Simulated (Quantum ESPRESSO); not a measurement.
# AlSbTe3 (Pm-3m): what goes wrong in a phonon run

Aim: a sound run on AlSbTe3 (Pm-3m), then inputs with one fault each.

Calculated with Quantum ESPRESSO 7.5; DFT LDA, scalar-relativistic, plane waves, JTH PAW pseudopotentials.

The structure was built from a prototype and need not be the compound's stable phase.

### 1. Starting point

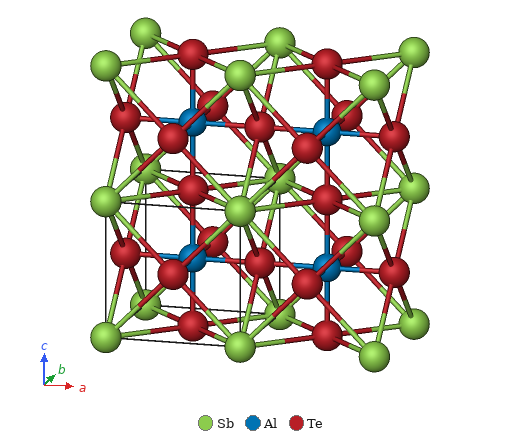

The cell as given, slightly off an axis (antimony green, aluminium blue, tellurium red). 2×1×2 cells are drawn. Some periodic images of atoms are drawn too.

### 2. Self-consistent run for the response

The response is built on this ground state, so it is converged far tighter than an energy would need. Occupations are smeared.

scf.in reads:

```
 &control
    calculation='scf',
    prefix='x',
    outdir='./tmp',
    pseudo_dir='./pseudo',
    tprnfor=.true.,
    tstress=.true.,
 /
 &system
    ibrav=0,
    nat=5,
    ntyp=3,
    ecutwfc=40.0,
    ecutrho=200.0,
    occupations='smearing',
    smearing='mv',
    degauss=0.02,
 /
 &electrons
    conv_thr=1.0d-12,
    mixing_beta=0.7,
    electron_maxstep=100,
 /
ATOMIC_SPECIES
 Sb    121.7600  Sb.upf
 Al     26.9815  Al.upf
 Te    127.6000  Te.upf
CELL_PARAMETERS angstrom
     5.189712757    0.000000000    0.000000000
     0.000000000    5.189712757    0.000000000
     0.000000000    0.000000000    5.189712757
ATOMIC_POSITIONS crystal
 Sb     0.000000000   0.000000000   0.000000000
 Al     0.500000000   0.500000000   0.500000000
 Te     0.500000000   0.500000000   0.000000000
 Te     0.500000000   0.000000000   0.500000000
 Te     0.000000000   0.500000000   0.500000000
K_POINTS automatic
 6 6 6 0 0 0
```

Command:

```bash
> OMP_NUM_THREADS=1 mpirun -n 4 pw.x -nk 4 -in scf.in > scf.out
```

The log of the run:

```text
[banners, grids, parts of the stress and lines that vanish by symmetry left out]
Program PWSCF v.7.5
     file Sb.upf: wavefunction(s)  0S 0P 4D 0D renormalized
     file Al.upf: wavefunction(s)  3S 0S 3P 0P renormalized
[...]
kinetic-energy cutoff     =      40.0000  Ry
     charge density cutoff     =     200.0000  Ry
     scf convergence threshold =      1.0E-12
[...]
Exchange-correlation= SLA PW NOGX NOGC
                           (   1   4   0   0   0   0   0)
[...]
48 Sym. Ops., with inversion, found
[...]
number of k points=    20  Marzari-Vanderbilt smearing, width (Ry)=  0.0200
[...]
End of self-consistent calculation
[...]
the Fermi energy is     7.2368 ev
!    total energy              =   -1556.15741111 Ry
[...]
convergence has been achieved in  13 iterations
[...]
atom    1 type  1   force =     0.00000000    0.00000000    0.00000000
     atom    2 type  2   force =     0.00000000    0.00000000    0.00000000
     atom    3 type  3   force =     0.00000000    0.00000000    0.00000000
     atom    4 type  3   force =     0.00000000    0.00000000    0.00000000
     atom    5 type  3   force =     0.00000000    0.00000000    0.00000000
     Total force =     0.000000     Total SCF correction =     0.000000
[...]
total   stress  (Ry/bohr**3)                   (kbar)     P=       -0.25
[...]
XML data file, charge density, pseudopotentials, collected wavefunctions

   JOB DONE.
```

The job ended after 11 s (4 MPI ranks of Arm Neoverse V2, shared host; 42 s of CPU time).

Read from the output:

```
volume per atom   : 27.96 Å³
pressure          : -0.02500 GPa
gap on the k-mesh : 0 eV
```

The cell stands at -0.025 GPa, close enough for phonons.

### 3. Linear response at Γ

At q = 0 one unit cell holds all displacements; symmetry groups them into irreducible representations that are solved one by one. With smeared occupations no response to a homogeneous field can be asked.

ph.in reads:

```
phonons
 &inputph
    prefix='x',
    outdir='./tmp',
    fildyn='g.dyn',
    tr2_ph=1.0d-18,
    alpha_mix(1)=0.4,
    nmix_ph=8,
 /
0.000000000000 0.000000000000 0.000000000000
```

Command:

```bash
> OMP_NUM_THREADS=1 mpirun -n 4 ph.x -nk 4 -in ph.in > ph.out
```

The log of the run:

```text
[banners, grids, parts of the stress and lines that vanish by symmetry left out]
[banner, memory and clock lines left out]
Program PHONON v.7.5

     ./tmp/x.save/

     file Sb.upf: wavefunction(s)  0S 0P 4D 0D renormalized
     file Al.upf: wavefunction(s)  3S 0S 3P 0P renormalized
     file Te.upf: wavefunction(s)  0S 0P renormalized

     IMPORTANT: XC functional enforced from input :
     Exchange-correlation= PW
                           (   1   4   0   0   0   0   0)
     Any further DFT definition will be discarded
     Please, verify this is what you really want

     G-vector sticks info

     negative rho (up, down):  1.870E-02 0.000E+00
     Reading collected, re-writing distributed wavefunctions in ./tmp/

     Number and degeneracy of irreps per q-point
       N         xq(1)         xq(2)         xq(3)   N irreps
       1   0.000000000   0.000000000   0.000000000       5
        3   3   3   3   3

     Calculation of q =    0.0000000   0.0000000   0.0000000

     phonons

     bravais-lattice index     =            0
     lattice parameter (alat)  =       9.8071  a.u.
     unit-cell volume          =     943.2495 (a.u.)^3
     number of atoms/cell      =            5
     number of atomic types    =            3
     kinetic-energy cut-off    =      40.0000  Ry
     charge density cut-off    =     200.0000  Ry
     convergence threshold     =      1.0E-18
     beta                      =       0.4000
     number of iterations used =            8
     Exchange-correlation= PW
                           (   1   4   0   0   0   0   0)

     celldm(1)=    9.80714  celldm(2)=    0.00000  celldm(3)=    0.00000
     celldm(4)=    0.00000  celldm(5)=    0.00000  celldm(6)=    0.00000

     crystal axes: (cart. coord. in units of alat)
               a(1) = (  1.0000  0.0000  0.0000 )
               a(2) = (  0.0000  1.0000  0.0000 )
               a(3) = (  0.0000  0.0000  1.0000 )

     reciprocal axes: (cart. coord. in units 2 pi/alat)
               b(1) = (  1.0000  0.0000  0.0000 )
               b(2) = (  0.0000  1.0000  0.0000 )
               b(3) = (  0.0000  0.0000  1.0000 )

     Atoms inside the unit cell:

     Cartesian axes

     site n.  atom      mass           positions (alat units)
        1  Sb    121.7600   tau(    1) = (    0.00000    0.00000    0.00000  )
        2  Al     26.9815   tau(    2) = (    0.50000    0.50000    0.50000  )
        3  Te    127.6000   tau(    3) = (    0.50000    0.50000    0.00000  )
        4  Te    127.6000   tau(    4) = (    0.50000    0.00000    0.50000  )
        5  Te    127.6000   tau(    5) = (    0.00000    0.50000    0.50000  )

     Computing dynamical matrix for
                    q = (   0.0000000   0.0000000   0.0000000 )

     49 Sym.Ops. (with q -> -q+G )

     G cutoff =  487.2531  (  45025 G-vectors)     FFT grid: ( 45, 45, 45)
     G cutoff =  389.8025  (  32231 G-vectors)  smooth grid: ( 40, 40, 40)

     number of k points=    20  Marzari-Vanderbilt smearing, width (Ry)=  0.0200
                       cart. coord. in units 2pi/alat
        k(    1) = (   0.0000000   0.0000000   0.0000000), wk =   0.0092593
        k(    2) = (   0.0000000   0.0000000   0.1666667), wk =   0.0555556
        k(    3) = (   0.0000000   0.0000000   0.3333333), wk =   0.0555556
        [... further k-points left out ...]

     PseudoPot. # 1 for Sb read from file:
     ./pseudo/Sb.upf
     Pseudo is Projector augmented-wave + core cor, Zval = 15.0
     Shape of augmentation charge: BESSEL
     Using radial grid of 1092 points,  6 beta functions with:
                l(1) =   0
                l(2) =   0
                l(3) =   1
                l(4) =   1
                l(5) =   2
                l(6) =   2
     Q(r) pseudized with 0 coefficients

     PseudoPot. # 2 for Al read from file:
     ./pseudo/Al.upf
     Pseudo is Projector augmented-wave + core cor, Zval =  3.0
     Shape of augmentation charge: SINC**2
     Using radial grid of  982 points,  4 beta functions with:
                l(1) =   0
                l(2) =   0
                l(3) =   1
                l(4) =   1
     Q(r) pseudized with 0 coefficients

     PseudoPot. # 3 for Te read from file:
     ./pseudo/Te.upf
     Pseudo is Projector augmented-wave + core cor, Zval =  6.0
     Shape of augmentation charge: SINC**2
     Using radial grid of 1093 points,  4 beta functions with:
                l(1) =   0
                l(2) =   0
                l(3) =   1
                l(4) =   1
     Q(r) pseudized with 0 coefficients

     Mode symmetry, O_h (m-3m)  point group:

     Atomic displacements:
     There are    5 irreducible representations

     Representation     1      3 modes -  To be done

     Representation     2      3 modes -  To be done

     Representation     3      3 modes -  To be done

     Representation     4      3 modes -  To be done

     Representation     5      3 modes -  To be done

     Alpha used in Ewald sum =   1.9000

     negative rho (up, down):  1.870E-02 0.000E+00

     Representation #   1 modes #   1   2   3

     Self-consistent Calculation
      iter #   1   av.it.:   4.7
      thresh= 1.000E-02 alpha_mix =  0.400 |ddv_scf|^2 =  7.268E-08
      iter #   2   av.it.:  13.9
      thresh= 2.696E-05 alpha_mix =  0.400 |ddv_scf|^2 =  2.135E-09
      iter #   3   av.it.:  14.8
      thresh= 4.620E-06 alpha_mix =  0.400 |ddv_scf|^2 =  1.410E-10
      iter #   4   av.it.:  14.9
      thresh= 1.187E-06 alpha_mix =  0.400 |ddv_scf|^2 =  1.473E-11
      iter #   5   av.it.:  15.4
      thresh= 3.838E-07 alpha_mix =  0.400 |ddv_scf|^2 =  2.966E-13
      iter #   6   av.it.:  15.6
      thresh= 5.446E-08 alpha_mix =  0.400 |ddv_scf|^2 =  1.188E-14
      iter #   7   av.it.:  15.3
      thresh= 1.090E-08 alpha_mix =  0.400 |ddv_scf|^2 =  7.702E-16
      iter #   8   av.it.:  15.8
      thresh= 2.775E-09 alpha_mix =  0.400 |ddv_scf|^2 =  3.901E-17
      iter #   9   av.it.:  15.2
      thresh= 6.246E-10 alpha_mix =  0.400 |ddv_scf|^2 =  2.946E-19

     End of self-consistent calculation

     Convergence has been achieved

     Representation #   2 modes #   4   5   6

     Self-consistent Calculation
      iter #   1   av.it.:   3.5
      thresh= 1.000E-02 alpha_mix =  0.400 |ddv_scf|^2 =  2.214E-08
      iter #   2   av.it.:  12.8
      thresh= 1.488E-05 alpha_mix =  0.400 |ddv_scf|^2 =  5.413E-10
      iter #   3   av.it.:  13.9
      thresh= 2.327E-06 alpha_mix =  0.400 |ddv_scf|^2 =  3.149E-11
      iter #   4   av.it.:  14.0
      thresh= 5.612E-07 alpha_mix =  0.400 |ddv_scf|^2 =  4.430E-12
      iter #   5   av.it.:  13.8
      thresh= 2.105E-07 alpha_mix =  0.400 |ddv_scf|^2 =  4.297E-14
[...]
End of self-consistent calculation

     Convergence has been achieved

     Representation #   3 modes #   7   8   9

     Self-consistent Calculation
[...]
End of self-consistent calculation

     Convergence has been achieved

     Representation #   4 modes #  10  11  12

     Self-consistent Calculation
[...]
End of self-consistent calculation

     Convergence has been achieved

     Representation #   5 modes #  13  14  15

     Self-consistent Calculation
      iter #   1   av.it.:   4.2
      thresh= 1.000E-02 alpha_mix =  0.400 |ddv_scf|^2 =  1.283E-08
      iter #   2   av.it.:  12.7
      thresh= 1.133E-05 alpha_mix =  0.400 |ddv_scf|^2 =  1.266E-09
      iter #   3   av.it.:  13.6
      thresh= 3.559E-06 alpha_mix =  0.400 |ddv_scf|^2 =  5.505E-11
      iter #   4   av.it.:  14.1
      thresh= 7.419E-07 alpha_mix =  0.400 |ddv_scf|^2 =  2.019E-13
      iter #   5   av.it.:  14.7
      thresh= 4.493E-08 alpha_mix =  0.400 |ddv_scf|^2 =  3.275E-14
      iter #   6   av.it.:  14.7
      thresh= 1.810E-08 alpha_mix =  0.400 |ddv_scf|^2 =  1.630E-16
      iter #   7   av.it.:  14.6
      thresh= 1.277E-09 alpha_mix =  0.400 |ddv_scf|^2 =  9.234E-19

     End of self-consistent calculation

     Convergence has been achieved

     Number of q in the star =    1
     List of q in the star:
          1   0.000000000   0.000000000   0.000000000

     Diagonalizing the dynamical matrix

     q = (    0.000000000   0.000000000   0.000000000 )

 **************************************************************************
     freq (    1) =      -2.627500 [THz] =     -87.643966 [cm-1]
     freq (    2) =      -2.627500 [THz] =     -87.643966 [cm-1]
     freq (    3) =      -2.627500 [THz] =     -87.643966 [cm-1]
     freq (    4) =      -1.943351 [THz] =     -64.823207 [cm-1]
     freq (    5) =      -1.943351 [THz] =     -64.823207 [cm-1]
     freq (    6) =      -1.943351 [THz] =     -64.823207 [cm-1]
     freq (    7) =      -0.413761 [THz] =     -13.801570 [cm-1]
     freq (    8) =      -0.413761 [THz] =     -13.801570 [cm-1]
     freq (    9) =      -0.413761 [THz] =     -13.801570 [cm-1]
     freq (   10) =       0.020587 [THz] =       0.686718 [cm-1]
     freq (   11) =       0.020587 [THz] =       0.686718 [cm-1]
     freq (   12) =       0.020587 [THz] =       0.686718 [cm-1]
     freq (   13) =       9.582513 [THz] =     319.638240 [cm-1]
     freq (   14) =       9.582513 [THz] =     319.638240 [cm-1]
     freq (   15) =       9.582513 [THz] =     319.638240 [cm-1]
 **************************************************************************

     Mode symmetry, O_h (m-3m)  point group:

     freq (   1-   3) =        -87.6  [cm-1]   --> T_1u G_15  G_4- I
     freq (   4-   6) =        -64.8  [cm-1]   --> T_2u G_25  G_5-
     freq (   7-   9) =        -13.8  [cm-1]   --> T_1u G_15  G_4- I
     freq (  10-  12) =          0.7  [cm-1]   --> T_1u G_15  G_4- I
     freq (  13-  15) =        319.6  [cm-1]   --> T_1u G_15  G_4- I
```

Elapsed: 5.6 min, on 4 MPI ranks; 22 min of CPU time.

Read from the output:

- largest acoustic frequency at the zone centre before the sum rule: 0.69 cm⁻¹
- highest optical zone-centre mode (no LO-TO term): 319.6 cm⁻¹
- lowest optical zone-centre mode: -87.64 cm⁻¹

The acoustic modes at Γ come out as far as 0.7 cm⁻¹ from zero, where they should vanish, a small numerical error. The lowest optical mode is imaginary, 88i cm⁻¹, an instability at this level and on this k mesh.

### 4. Ground state: fixed occupations on a metal

scf.in, as its differences from that of step 2:

```diff
@@ -14,10 +14,9 @@
     ecutrho=200.0,
-    occupations='smearing',
-    smearing='mv',
-    degauss=0.02,
+    occupations='fixed',
+    nbnd=20,
  /
  &electrons
-    conv_thr=1.0d-12,
+    conv_thr=1.0d-10,
     mixing_beta=0.7,
-    electron_maxstep=100,
+    electron_maxstep=60,
  /
```

Command:

```bash
> OMP_NUM_THREADS=1 mpirun -n 4 pw.x -nk 4 -in scf.in > scf.out
```

The log of the run:

```text
[banners, grids, parts of the stress and lines that vanish by symmetry left out]
[banner, memory and clock lines left out]
Program PWSCF v.7.5

[...]
kinetic-energy cutoff     =      40.0000  Ry
     charge density cutoff     =     200.0000  Ry
     scf convergence threshold =      1.0E-10
[...]
Exchange-correlation= SLA PW NOGX NOGC
                           (   1   4   0   0   0   0   0)
[...]
48 Sym. Ops., with inversion, found
[...]
number of k points=    20
[...]
ethr =  4.68E-13,  avg # of iterations =  1.9

     negative rho (up, down):  1.896E-02 0.000E+00

[key lines of the parts left out:]
total energy              =   -1556.12585686 Ry
```

Run time: 18 s. Hardware: 4 MPI ranks.

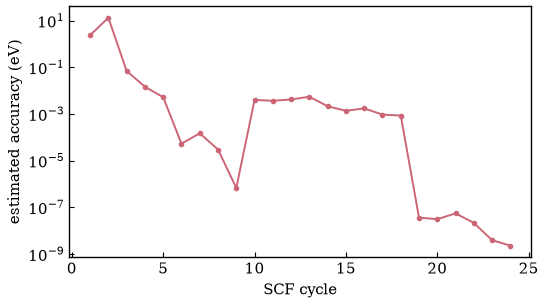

Estimated accuracy by cycle in this run.

The run was cut off at its time limit.

The fault: fixed occupations on a metal.

Bands cross the Fermi level, so a fixed count at every k-point fills the wrong states; smearing or tetrahedra are needed.

### 5. Zone-centre response: a threshold that can't be met

A fault is put into the input on purpose.

It starts from a fresh copy of the ground state of step 2.

ph.in reads:

```
phonons
 &inputph
    prefix='x',
    outdir='./tmp',
    fildyn='b.dyn',
    tr2_ph=1.0d-30,
    alpha_mix(1)=0.4,
    nmix_ph=8,
    niter_ph=50,
 /
0.000000000000 0.000000000000 0.000000000000
```

Command:

```bash
> OMP_NUM_THREADS=1 mpirun -n 4 ph.x -nk 4 -in ph.in > ph.out
```

The log of the run:

```text
[banners, grids, parts of the stress and lines that vanish by symmetry left out]
[banner, memory and clock lines left out]
Program PHONON v.7.5

[...]
Exchange-correlation= PW
                           (   1   4   0   0   0   0   0)
[...]
kinetic-energy cut-off    =      40.0000  Ry
     charge density cut-off    =     200.0000  Ry
     convergence threshold     =      1.0E-30
[...]
Exchange-correlation= PW
                           (   1   4   0   0   0   0   0)
[...]
q = (   0.0000000   0.0000000   0.0000000 )
     49 Sym.Ops. (with q -> -q+G )
     G cutoff =  487.2531  (  45025 G-vectors)     FFT grid: ( 45, 45, 45)
     G cutoff =  389.8025  (  32231 G-vectors)  smooth grid: ( 40, 40, 40)
     number of k points=    20  Marzari-Vanderbilt smearing, width (Ry)=  0.0200
[...]
Mode symmetry, O_h (m-3m)  point group:
[...]
Representation #   1 modes #   1   2   3
     Self-consistent Calculation
      iter #   1   av.it.:   4.7
      thresh= 1.000E-02 alpha_mix =  0.400 |ddv_scf|^2 =  7.268E-08
```

The job ended after 13 s (4 MPI ranks).

The run was cut off at its time limit.

The fault: a threshold that can't be met.

The threshold lies under the numerical noise of this run and has to be raised.

### 6. Outcome

| Property | Result |
| --- | --- |
| Fixed occupations on a metal (pw.x) | cut off at the time limit |
| A threshold that can't be met (ph.x) | cut off at the time limit |

What this shows: With fixed occupations on a metal and a threshold that can't be met the run met its time limit without a result.

[Host names and launcher messages were left out of these logs when they were recorded.]

[Logs are printed without paths, hosts, clocks, repeated set-up lines and the standing remarks that a program may print on its own settings, such as how far it seeks lower states.]

[Hosts, paths, dates, database ids (printed as entryN), source tags and the programs' standing remarks are cut or masked in the printed files.]
